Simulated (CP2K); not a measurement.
# AM1 run of SnH3 (SMILES [SnH3])

Aim: the energy difference between two shapes of SnH3 at AM1, from 2 runs. 

The calculation is run with CP2K 2026.2.

2 further runs of the same task are left out: 2 set aside as unsound or not needed.

## 1. The molecule

The species is SnH3 (4 atoms), meant as a doublet with charge 0. As SMILES, `[SnH3]`. The shape is that of a PBE0-D4/def2-TZVP optimisation.

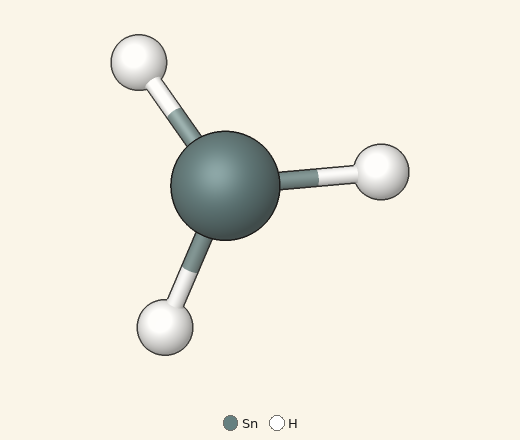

The structure, seen from a chosen angle (tin teal, hydrogen white).

## 2. Energy and forces at AM1

gas.inp

```
&GLOBAL
   PROJECT gas
   RUN_TYPE ENERGY_FORCE
   PRINT_LEVEL MEDIUM
&END GLOBAL

&FORCE_EVAL
   METHOD QS
   &DFT
      MULTIPLICITY 2
      UKS T
      &QS
         METHOD AM1
         EPS_DEFAULT 1.0E-10
         &SE
            &COULOMB
               CUTOFF [angstrom] 50
               RC_RANGE [angstrom] 0
            &END COULOMB
            &EXCHANGE
               CUTOFF [angstrom] 50
               RC_RANGE [angstrom] 0
            &END EXCHANGE
         &END SE
      &END QS
      # cluster boundary conditions
      &POISSON
         PERIODIC NONE
         POISSON_SOLVER ANALYTIC
      &END POISSON
      &SCF
         SCF_GUESS ATOMIC
         EPS_SCF 1.0E-07
         MAX_SCF 100
         ADDED_MOS 4
         &DIAGONALIZATION
            ALGORITHM STANDARD
         &END DIAGONALIZATION
         &MIXING
            METHOD DIRECT_P_MIXING
            ALPHA 0.4
         &END MIXING
      &END SCF
      &PRINT
         &MOMENTS
            PERIODIC F
            REFERENCE COM
            MAX_MOMENT 1
         &END MOMENTS
         &MO ON
            ENERGIES T
            OCCUPATION_NUMBERS T
            NDIGITS 6
            &EACH
               QS_SCF 0
            &END EACH
            ADD_LAST NUMERIC
         &END MO
         &HIRSHFELD OFF
         &END HIRSHFELD
      &END PRINT
   &END DFT
   &SUBSYS
      &CELL
         ABC 18.2 18.5 18.2
         PERIODIC NONE
      &END CELL
      &COORD
         UNIT bohr
         Sn     0.5295013    -0.3998660    -0.5134386
         H      1.9940390     0.0207870     2.3464729
         H     -2.1259419    -2.2151370    -0.1209425
         H     -0.2927186     2.4802655    -1.7504533
      &END COORD
      &TOPOLOGY
         &CENTER_COORDINATES
         &END CENTER_COORDINATES
      &END TOPOLOGY
   &END SUBSYS
   # extra output
   &PRINT
      &FORCES ON
      &END FORCES
   &END PRINT
&END FORCE_EVAL
```

On the command line:

```
$ OMP_NUM_THREADS=1 cp2k.psmp gas.inp > gas.out
```

What it wrote:

```text
CP2K| version string:                                       CP2K version 2026.2
[...]
 GLOBAL| Method name                                                        CP2K
[...]
 GLOBAL| Run type                                                   ENERGY_FORCE
[...]
 *** WARNING in qs_environment.F:2210 :: More added MOs requested than     ***
 *** available. The full set of unoccupied MOs will be used. Use           ***
 *** 'ADDED_MOS -1' to always use all available MOs and to get rid of this ***
[...]
                             - Atoms:                                          4
[...]
                             - Spherical basis functions:                      7
[...]
 Number of electrons:                                                          4
[...]
     1 P_Mix/Diag. 0.40E+00    0.0     0.43845200        -3.3216478354 -3.32E+00
[...]
    25 DIIS/Diag.  0.11E-06    0.0     0.00000010        -4.5006287379 -1.49E-13
  *** SCF run converged in    25 steps ***
  Core-core repulsion energy [eV]:                             98.90162347464599
  Core Hamiltonian energy [eV]:                              -162.42317207216931
  Two-electron integral energy [eV]:                         -117.89357517109370
  Electronic energy [eV]:                                    -221.36995965771615
  Total energy [eV]:                                         -122.46833618307015
  Atomic reference energy [eV]:                               124.78699221824208
  Heat of formation [kcal/mol]:                                53.46948264118068
[...]
 SE_DIPOLE| Moment [Debye]         -0.48450387       0.35751768       0.48506044
 SE_DIPOLE| Derivative [a.u.]       0.00000000       0.00000000       0.00000000
 ENERGY| Total FORCE_EVAL ( QS ) energy [hartree]             -4.500628737908370
 FORCES| Atomic forces [hartree/bohr]
 FORCES|   Atom     x               y               z               |f|
 FORCES|      1 -8.73733262E-03  6.45710298E-03  8.74580126E-03   1.39471933E-02
 FORCES|      2 -1.13410562E-02 -1.65180634E-03 -1.75213063E-02   2.09366711E-02
 FORCES|      3  1.61545798E-02  1.32697320E-02 -1.05191311E-03   2.09323376E-02
 FORCES|      4  3.92380901E-03 -1.80750286E-02  9.82741815E-03   2.09447149E-02
 FORCES| Sum     2.08166817E-17 -6.93889390E-18  1.73472348E-17
 FORCES| Total atomic force                                       2.79715756E-17
[...]
```

Run time: 1.4 s. Hardware: 1 thread of Intel Xeon Platinum 8259CL at 2.50GHz (Skylake/Cascade Lake), shared host; peak memory 0.19 GiB.

## 3. The distorted shape at the same level

run.inp

```
&GLOBAL
 PROJECT run
 RUN_TYPE ENERGY_FORCE
 PRINT_LEVEL MEDIUM
&END GLOBAL
&FORCE_EVAL
 METHOD QS
 &DFT
  MULTIPLICITY 2
  SPIN_POLARIZED T
  ! Quickstep
  &QS
   METHOD AM1
   EPS_DEFAULT 1.0E-10
   &SE
    &COULOMB
     CUTOFF [angstrom] 50
     RC_RANGE [angstrom] 0
    &END COULOMB
    &EXCHANGE
     CUTOFF [angstrom] 50
     RC_RANGE [angstrom] 0
    &END EXCHANGE
   &END SE
  &END QS
  ! isolated system
  &POISSON
   PERIODIC NONE
   POISSON_SOLVER ANALYTIC
  &END POISSON
  &SCF
   SCF_GUESS ATOMIC
   EPS_SCF 1.0E-07
   MAX_SCF 100
   ADDED_MOS 4
   &DIAGONALIZATION
    ALGORITHM STANDARD
   &END DIAGONALIZATION
   &MIXING
    METHOD DIRECT_P_MIXING
    ALPHA 0.4
   &END MIXING
  &END SCF
  &PRINT
   &MOMENTS
    PERIODIC F
    REFERENCE COM
    MAX_MOMENT 1
   &END MOMENTS
   &MO ON
    ENERGIES T
    OCCUPATION_NUMBERS T
    NDIGITS 6
    &EACH
     QS_SCF 0
    &END EACH
    ADD_LAST NUMERIC
   &END MO
   &HIRSHFELD OFF
   &END HIRSHFELD
  &END PRINT
 &END DFT
 &SUBSYS
  ! vacuum box
  &CELL
   ABC 18.2 18.5 18.2
   PERIODIC NONE
  &END CELL
  &COORD
   UNIT bohr
   Sn     0.5240475    -0.4242095    -0.4943259
   H      2.0606197     0.0109169     2.3613734
   H     -2.1265447    -2.2176862    -0.0961153
   H     -0.3022504     2.4306035    -1.8139443
  &END COORD
  &TOPOLOGY
   &CENTER_COORDINATES
   &END CENTER_COORDINATES
  &END TOPOLOGY
 &END SUBSYS
 ! extra output
 &PRINT
  &FORCES ON
  &END FORCES
 &END PRINT
&END FORCE_EVAL
```

On the command line:

```
$ OMP_NUM_THREADS=1 cp2k.psmp -i run.inp -o run.out
```

What it wrote:

```text
CP2K| version string:                                       CP2K version 2026.2
[...]
 GLOBAL| Method name                                                        CP2K
[...]
 GLOBAL| Run type                                                   ENERGY_FORCE
[...]
 *** WARNING in qs_environment.F:2210 :: More added MOs requested than     ***
 *** available. The full set of unoccupied MOs will be used. Use           ***
 *** 'ADDED_MOS -1' to always use all available MOs and to get rid of this ***
[...]
                             - Atoms:                                          4
[...]
                             - Spherical basis functions:                      7
[...]
 Number of electrons:                                                          4
[...]
     1 P_Mix/Diag. 0.40E+00    0.0     0.43643603        -3.3234837760 -3.32E+00
[...]
    28 DIIS/Diag.  0.89E-07    0.0     0.00000009        -4.4996954896 -1.19E-13
  *** SCF run converged in    28 steps ***
  Core-core repulsion energy [eV]:                             98.63000768793709
  Core Hamiltonian energy [eV]:                              -162.48103745816312
  Two-electron integral energy [eV]:                         -117.18382287024636
  Electronic energy [eV]:                                    -221.07294889328634
  Total energy [eV]:                                         -122.44294120534921
  Atomic reference energy [eV]:                               124.78699221824208
  Heat of formation [kcal/mol]:                                54.05510478600304
[...]
 SE_DIPOLE| Moment [Debye]         -0.45220271       0.33753357       0.42670373
 SE_DIPOLE| Derivative [a.u.]       0.00000000       0.00000000       0.00000000
 ENERGY| Total FORCE_EVAL ( QS ) energy [hartree]             -4.499695489608481
 FORCES| Atomic forces [hartree/bohr]
 FORCES|   Atom     x               y               z               |f|
 FORCES|      1 -5.53961097E-03  7.78442233E-03  8.79877345E-03   1.29885694E-02
 FORCES|      2 -1.38239091E-02 -1.67780724E-03 -1.99685731E-02   2.43445972E-02
 FORCES|      3  1.49208358E-02  1.23664729E-02 -2.82197883E-04   1.93814507E-02
 FORCES|      4  4.44268433E-03 -1.84730880E-02  1.14519975E-02   2.21842438E-02
 FORCES| Sum    -4.16333634E-17 -7.63278329E-17  5.55111512E-17
 FORCES| Total atomic force                                       1.03154074E-16
[...]
```

Run time: 1.5 s. Hardware: 1 thread of Intel Xeon Platinum 8259CL at 2.50GHz (Skylake/Cascade Lake), shared host; peak memory 0.19 GiB.

## 4. What came out

Level: AM1.

| quantity | value |
| --- | --- |
| first shape: total energy | -4.50063 Eh |
| first shape: dipole moment | 0.77 D |
| first shape: HOMO energy (highest over α and β) | -9.17 eV |
| first shape: LUMO energy (lowest over α and β) | -0.90 eV |
| first shape: heat of formation at this unrelaxed shape | 53.5 kcal/mol |
| first shape: largest force on an atom | 1.077 eV/Å |
| distorted shape: total energy | -4.49970 Eh |
| distorted shape: dipole moment | 0.71 D |
| distorted shape: HOMO energy (highest over α and β) | -9.12 eV |
| distorted shape: LUMO energy (lowest over α and β) | -0.87 eV |
| distorted shape: heat of formation at this unrelaxed shape | 54.1 kcal/mol |
| distorted shape: largest force on an atom | 1.252 eV/Å |
| energy change with the atoms displaced | 0.025 eV |

With the atoms displaced the energy rises by 0.03 eV (2.5 kJ/mol). The first shape isn't relaxed at this level, so the change isn't measured from a minimum. The largest force (first shape) is 1.08 eV/Å: the shape isn't a stationary point for this species at this level.
